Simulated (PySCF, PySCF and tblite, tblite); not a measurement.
**C8H12B−: conformers and averaged spectra**

Aim: find the conformers of C8H12B− (`C=C[B-](C=C)(C=C)C=C`), weigh them, and average their properties.

Computed with tblite 0.8.0 (tight binding) and PySCF 2.14.0 (DFT, with response routines of our own); each step states its level. Atoms count from 0 throughout.

## 1. The starting structure

21 atoms, charge -1, multiplicity 1; geometry from: UFF geometry.

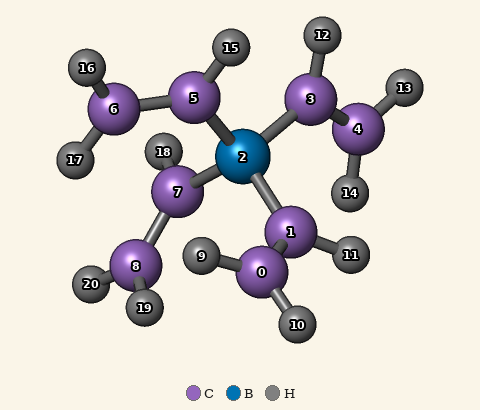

The starting geometry (carbon purple, boron blue, hydrogen grey), atoms numbered.

## 2. GFN2-xTB relaxation, conformer 1

The job: settings as JSON, then the geometry in Å.

```
{"job": {"xc": "GFN2-xTB", "basis": "xTB", "kind": "relax"}, "charge": -1, "multiplicity": 1}
C     -1.345000     0.728400     1.795800
C     -0.367200    -0.084400     1.419500
B      0.401300    -0.001000     0.020200
C      1.849100    -0.620300     0.191100
C      2.042600    -1.925300     0.478500
C      0.573700     1.531500    -0.429100
C     -0.299700     2.206600    -1.183500
C     -0.359500    -0.830900    -1.117700
C     -1.687100    -1.006200    -1.170600
H     -1.705000     1.531800     1.158500
H     -1.841900     0.591900     2.755800
H     -0.098600    -0.899600     2.106100
H      2.716100     0.017200     0.129300
H      3.055800    -2.306800     0.592900
H      1.205100    -2.601900     0.573300
H      1.429200     2.078800    -0.021300
H     -0.123400     3.252400    -1.406900
H     -1.201400     1.730800    -1.564600
H      0.230800    -1.235500    -1.929100
H     -2.346300    -0.588800    -0.410500
H     -2.137300    -1.551900    -1.988100
```

Launch:

```console
$ OMP_NUM_THREADS=1 python ens_run.py task.json out
```

This one command runs the whole study; its stages follow in the order run.

Output:

```text
step      E/eV     max force
  0    -667.06319    2.042
  1    -667.10808    1.696
  2    -667.15364    0.365
  3    -667.17496    0.363
  4    -667.20381    0.438
  5    -667.21449    0.250
  6    -667.22334    0.211
  7    -667.22841    0.362
  8    -667.23155    0.154
  9    -667.23285    0.071
 10    -667.23384    0.069
 11    -667.23528    0.145
 12    -667.23685    0.141
 13    -667.23808    0.093
 14    -667.23880    0.061
 15    -667.23933    0.073
 16    -667.23983    0.072
 17    -667.24030    0.058
 18    -667.24057    0.038
 19    -667.24057    0.038
 20    -667.24067    0.034
 21    -667.24090    0.046
 22    -667.24099    0.045
 23    -667.24123    0.056
 24    -667.24148    0.057
 25    -667.24171    0.045
 26    -667.24203    0.045
 27    -667.24242    0.056
 28    -667.24281    0.075
 29    -667.24315    0.047
 30    -667.24355    0.048
 31    -667.24415    0.081
 32    -667.24501    0.125
 33    -667.24589    0.101
 34    -667.24653    0.070
 35    -667.24701    0.085
 36    -667.24750    0.072
 37    -667.24797    0.075
 38    -667.24839    0.051
 39    -667.24880    0.054
 40    -667.24935    0.076
 41    -667.24991    0.073
 42    -667.25033    0.051
 43    -667.25059    0.037
 44    -667.25085    0.044
 45    -667.25124    0.087
 46    -667.25181    0.087
 47    -667.25240    0.066
 48    -667.25290    0.052
 49    -667.25342    0.059
 50    -667.25403    0.091
 51    -667.25470    0.080
 52    -667.25544    0.049
 53    -667.25597    0.064
 54    -667.25688    0.092
 55    -667.25842    0.128
 56    -667.26080    0.145
 57    -667.26289    0.120
 58    -667.26021    0.254
 59    -667.26599    0.068
 60    -667.26677    0.071
 61    -667.26802    0.081
 62    -667.26872    0.084
 63    -667.26978    0.074
 64    -667.27056    0.073
 65    -667.27120    0.067
 66    -667.27165    0.081
 67    -667.27222    0.060
 68    -667.27277    0.051
 69    -667.27305    0.046
 70    -667.27337    0.045
 71    -667.27392    0.051
 72    -667.27464    0.048
 73    -667.27521    0.043
 74    -667.27551    0.041
 75    -667.27578    0.036
 76    -667.27606    0.048
 77    -667.27639    0.048
 78    -667.27668    0.042
 79    -667.27703    0.039
 80    -667.27728    0.040
 81    -667.27786    0.049
 82    -667.27837    0.050
 83    -667.27877    0.052
 84    -667.27902    0.053
 85    -667.27923    0.032
 86    -667.27942    0.028
 87    -667.27955    0.029
 88    -667.27964    0.022
 89    -667.27975    0.019
 90    -667.27990    0.023
 91    -667.27997    0.017
 92    -667.28003    0.013
 93    -667.28007    0.011
 94    -667.28010    0.011
 95    -667.28012    0.010
 96    -667.28014    0.008
 97    -667.28016    0.009
 98    -667.28018    0.010
 99    -667.28019    0.009
100    -667.28021    0.009
101    -667.28022    0.008
102    -667.28023    0.009
103    -667.28024    0.007
104    -667.28025    0.005
105    -667.28025    0.007
106    -667.28026    0.010
107    -667.28027    0.011
108    -667.28029    0.009
109    -667.28030    0.006
110    -667.28031    0.008
111    -667.28033    0.011
112    -667.28035    0.016
113    -667.28039    0.017
114    -667.28043    0.017
115    -667.28047    0.016
116    -667.28051    0.016
117    -667.28055    0.015
118    -667.28058    0.010
119    -667.28060    0.008
120    -667.28061    0.007
121    -667.28062    0.009
122    -667.28063    0.012
123    -667.28065    0.012
124    -667.28067    0.011
125    -667.28069    0.014
126    -667.28072    0.012
127    -667.28074    0.009
128    -667.28076    0.011
129    -667.28077    0.012
130    -667.28079    0.015
131    -667.28081    0.014
132    -667.28083    0.011
133    -667.28085    0.009
134    -667.28086    0.010
135    -667.28088    0.010
136    -667.28089    0.007
137    -667.28090    0.006
138    -667.28091    0.006
139    -667.28091    0.005
140    -667.28092    0.005
141    -667.28092    0.005
142    -667.28093    0.005
143    -667.28093    0.005
144    -667.28093    0.004
```

Wall time 0.79 s (1 thread of Arm Neoverse V2, shared host).

Relaxing gained 0.218 eV and moved the atoms by 0.47 Å on average (rms).

**GFN2-xTB relaxation, conformer 2**

The job: settings as JSON, then the geometry in Å.

```
{"job": {"xc": "GFN2-xTB", "basis": "xTB", "kind": "relax"}, "charge": -1, "multiplicity": 1}
C     -1.570300     1.158500     1.600000
C     -1.451200     0.351200     0.539000
B     -0.019400    -0.246700     0.100100
C      1.046900     0.934500    -0.107900
C      0.762700     2.085300    -0.694600
C     -0.193700    -1.053600    -1.275700
C     -0.754700    -0.525400    -2.368800
C      0.485400    -1.239400     1.239800
C      1.639000    -1.916700     1.147400
H     -0.721900     1.470100     2.190200
H     -2.564400     1.522200     1.883100
H     -2.343300     0.043600     0.010500
H      2.066000     0.755100     0.229400
H      1.545900     2.831400    -0.835700
H     -0.238200     2.320000    -1.060300
H      0.201100    -2.062500    -1.322700
H     -0.823100    -1.114000    -3.270700
H     -1.161100     0.472800    -2.367400
H     -0.136400    -1.389900     2.124400
H      2.290000    -1.803100     0.289800
H      1.931700    -2.576500     1.949800
```

Output:

```text
step      E/eV     max force
  0    -667.02659    1.309
  1    -667.07339    1.024
  2    -667.11177    0.383
  3    -667.14086    0.338
  4    -667.16163    0.404
  5    -667.17324    0.267
  6    -667.18405    0.194
  7    -667.19050    0.218
  8    -667.19327    0.138
  9    -667.19441    0.077
 10    -667.19540    0.073
 11    -667.19717    0.123
 12    -667.19919    0.148
 13    -667.20153    0.154
 14    -667.20313    0.087
 15    -667.20398    0.079
 16    -667.20449    0.056
 17    -667.20495    0.067
 18    -667.20545    0.047
 19    -667.20580    0.049
 20    -667.20614    0.049
 21    -667.20649    0.060
 22    -667.20685    0.054
 23    -667.20712    0.049
 24    -667.20732    0.042
 25    -667.20751    0.043
 26    -667.20783    0.053
 27    -667.20835    0.066
 28    -667.20895    0.075
 29    -667.20957    0.065
 30    -667.21025    0.056
 31    -667.21112    0.072
 32    -667.21217    0.084
 33    -667.21315    0.070
 34    -667.21389    0.061
 35    -667.21452    0.054
 36    -667.21528    0.078
 37    -667.21606    0.086
 38    -667.21662    0.061
 39    -667.21698    0.045
 40    -667.21733    0.051
 41    -667.21769    0.053
 42    -667.21800    0.043
 43    -667.21826    0.045
 44    -667.21855    0.048
 45    -667.21920    0.072
 46    -667.21992    0.092
 47    -667.22074    0.076
 48    -667.22125    0.048
 49    -667.22163    0.052
 50    -667.22199    0.057
 51    -667.22235    0.047
 52    -667.22264    0.039
 53    -667.22264    0.039
 54    -667.22281    0.033
 55    -667.22321    0.035
 56    -667.22333    0.029
 57    -667.22356    0.033
 58    -667.22377    0.035
 59    -667.22404    0.051
 60    -667.22430    0.058
 61    -667.22453    0.042
 62    -667.22469    0.027
 63    -667.22482    0.028
 64    -667.22496    0.038
 65    -667.22512    0.038
 66    -667.22526    0.026
 67    -667.22540    0.028
 68    -667.22554    0.037
 69    -667.22571    0.048
 70    -667.22586    0.037
 71    -667.22598    0.025
 72    -667.22607    0.028
 73    -667.22616    0.026
 74    -667.22628    0.028
 75    -667.22642    0.028
 76    -667.22653    0.024
 77    -667.22664    0.022
 78    -667.22674    0.023
 79    -667.22683    0.018
 80    -667.22689    0.015
 81    -667.22694    0.015
 82    -667.22699    0.019
 83    -667.22704    0.020
 84    -667.22709    0.015
 85    -667.22713    0.012
 86    -667.22717    0.015
 87    -667.22720    0.016
 88    -667.22724    0.013
 89    -667.22727    0.013
 90    -667.22730    0.014
 91    -667.22734    0.023
 92    -667.22742    0.027
 93    -667.22751    0.028
 94    -667.22762    0.027
 95    -667.22772    0.021
 96    -667.22782    0.024
 97    -667.22793    0.024
 98    -667.22803    0.024
 99    -667.22814    0.027
100    -667.22826    0.028
101    -667.22840    0.031
102    -667.22856    0.030
103    -667.22868    0.020
104    -667.22876    0.016
105    -667.22881    0.017
106    -667.22886    0.016
107    -667.22893    0.021
108    -667.22900    0.028
109    -667.22906    0.028
110    -667.22911    0.023
111    -667.22917    0.023
112    -667.22923    0.024
113    -667.22929    0.019
114    -667.22934    0.016
115    -667.22939    0.019
116    -667.22946    0.028
117    -667.22954    0.027
118    -667.22961    0.015
119    -667.22965    0.015
120    -667.22969    0.016
121    -667.22975    0.025
122    -667.22984    0.029
123    -667.22994    0.024
124    -667.23003    0.025
125    -667.23012    0.027
126    -667.23022    0.029
127    -667.23033    0.027
128    -667.23043    0.020
129    -667.23047    0.014
130    -667.23049    0.012
131    -667.23052    0.010
132    -667.23055    0.011
133    -667.23057    0.011
134    -667.23059    0.015
135    -667.23062    0.017
136    -667.23066    0.018
137    -667.23069    0.018
138    -667.23070    0.010
139    -667.23071    0.006
140    -667.23072    0.006
141    -667.23073    0.006
142    -667.23073    0.007
143    -667.23074    0.007
144    -667.23075    0.009
145    -667.23077    0.009
146    -667.23078    0.011
147    -667.23081    0.011
148    -667.23084    0.012
149    -667.23087    0.011
150    -667.23089    0.009
151    -667.23092    0.010
152    -667.23094    0.012
153    -667.23097    0.010
154    -667.23100    0.015
155    -667.23104    0.017
156    -667.23107    0.016
157    -667.23111    0.016
158    -667.23113    0.009
159    -667.23114    0.007
160    -667.23115    0.009
161    -667.23117    0.010
162    -667.23118    0.009
163    -667.23120    0.011
164    -667.23123    0.013
165    -667.23128    0.015
166    -667.23133    0.019
167    -667.23139    0.017
168    -667.23146    0.019
169    -667.23156    0.025
170    -667.23171    0.033
171    -667.23189    0.039
172    -667.23207    0.034
173    -667.23190    0.080
174    -667.23231    0.029
175    -667.23241    0.028
176    -667.23269    0.040
177    -667.23276    0.023
178    -667.23281    0.020
179    -667.23290    0.028
180    -667.23295    0.014
181    -667.23301    0.017
182    -667.23306    0.014
183    -667.23308    0.017
184    -667.23311    0.013
185    -667.23314    0.018
186    -667.23316    0.013
187    -667.23319    0.011
188    -667.23323    0.013
189    -667.23328    0.015
190    -667.23332    0.014
191    -667.23335    0.011
192    -667.23334    0.030
193    -667.23340    0.014
194    -667.23342    0.012
195    -667.23348    0.016
196    -667.23351    0.013
197    -667.23355    0.014
198    -667.23360    0.019
199    -667.23353    0.052
200    -667.23366    0.010
201    -667.23369    0.011
202    -667.23362    0.067
203    -667.23378    0.013
204    -667.23382    0.011
205    -667.23373    0.075
206    -667.23390    0.012
207    -667.23394    0.011
208    -667.23395    0.061
209    -667.23407    0.010
210    -667.23411    0.011
211    -667.23416    0.032
212    -667.23421    0.011
213    -667.23425    0.012
214    -667.23436    0.020
215    -667.23444    0.027
216    -667.23456    0.030
217    -667.23477    0.033
218    -667.23488    0.054
219    -667.23505    0.054
220    -667.23526    0.028
221    -667.23544    0.021
222    -667.23584    0.028
223    -667.23609    0.039
224    -667.23639    0.048
225    -667.23674    0.047
226    -667.23719    0.044
227    -667.23714    0.078
228    -667.23773    0.099
229    -667.23808    0.040
230    -667.23862    0.078
231    -667.23910    0.097
232    -667.23943    0.067
233    -667.23978    0.043
234    -667.24022    0.060
235    -667.24058    0.065
236    -667.24096    0.059
237    -667.24131    0.054
238    -667.24157    0.042
239    -667.24181    0.050
240    -667.24231    0.051
241    -667.24264    0.050
242    -667.24290    0.045
243    -667.24316    0.037
244    -667.24343    0.059
245    -667.24367    0.042
246    -667.24386    0.033
247    -667.24402    0.030
248    -667.24412    0.031
249    -667.24433    0.033
250    -667.24453    0.045
251    -667.24478    0.039
252    -667.24498    0.025
253    -667.24513    0.026
254    -667.24526    0.030
255    -667.24543    0.038
256    -667.24563    0.034
257    -667.24581    0.051
258    -667.24605    0.035
259    -667.24627    0.034
260    -667.24648    0.036
261    -667.24673    0.043
262    -667.24702    0.040
263    -667.24731    0.036
264    -667.24760    0.046
265    -667.24792    0.052
266    -667.24799    0.076
267    -667.24835    0.037
268    -667.24845    0.026
269    -667.24856    0.020
270    -667.24864    0.018
271    -667.24873    0.023
272    -667.24880    0.020
273    -667.24886    0.020
274    -667.24892    0.024
275    -667.24898    0.021
276    -667.24904    0.020
277    -667.24910    0.025
278    -667.24918    0.024
279    -667.24928    0.029
280    -667.24939    0.022
281    -667.24947    0.028
282    -667.24956    0.037
283    -667.24969    0.037
284    -667.24985    0.030
285    -667.25001    0.024
286    -667.25011    0.022
287    -667.25019    0.023
288    -667.25026    0.024
289    -667.25033    0.021
290    -667.25041    0.026
291    -667.25048    0.024
292    -667.25054    0.020
293    -667.25060    0.017
294    -667.25066    0.021
295    -667.25072    0.019
296    -667.25078    0.017
297    -667.25084    0.018
298    -667.25089    0.021
299    -667.25095    0.024
300    -667.25102    0.019
301    -667.25109    0.016
302    -667.25115    0.016
303    -667.25120    0.023
304    -667.25125    0.025
305    -667.25130    0.019
306    -667.25135    0.015
307    -667.25139    0.014
308    -667.25142    0.014
309    -667.25144    0.013
310    -667.25146    0.011
311    -667.25147    0.008
312    -667.25148    0.007
313    -667.25149    0.008
314    -667.25150    0.009
315    -667.25151    0.008
316    -667.25152    0.009
317    -667.25154    0.010
318    -667.25155    0.013
319    -667.25157    0.010
320    -667.25159    0.010
321    -667.25160    0.009
322    -667.25162    0.010
323    -667.25164    0.011
324    -667.25167    0.013
325    -667.25169    0.015
326    -667.25172    0.020
327    -667.25176    0.016
328    -667.25181    0.017
329    -667.25186    0.019
330    -667.25191    0.016
331    -667.25194    0.014
332    -667.25198    0.012
333    -667.25201    0.014
334    -667.25204    0.012
335    -667.25206    0.017
336    -667.25209    0.014
337    -667.25211    0.019
338    -667.25215    0.016
339    -667.25220    0.016
340    -667.25224    0.021
341    -667.25228    0.015
342    -667.25231    0.011
343    -667.25234    0.010
344    -667.25236    0.013
345    -667.25238    0.016
346    -667.25241    0.015
347    -667.25242    0.009
348    -667.25244    0.009
349    -667.25245    0.008
350    -667.25246    0.008
351    -667.25248    0.009
352    -667.25249    0.009
353    -667.25250    0.007
354    -667.25251    0.012
355    -667.25252    0.008
356    -667.25253    0.006
357    -667.25254    0.005
358    -667.25254    0.007
359    -667.25255    0.007
360    -667.25256    0.007
361    -667.25256    0.006
362    -667.25257    0.005
363    -667.25257    0.005
364    -667.25257    0.005
365    -667.25258    0.005
366    -667.25258    0.003
```

Run time: 2 s. Hardware: 1 thread of Arm Neoverse V2, shared host.

The energy fell by 0.226 eV, and the atoms moved 0.69 Å (root mean square).

(Part 1 of 4 ends here.)
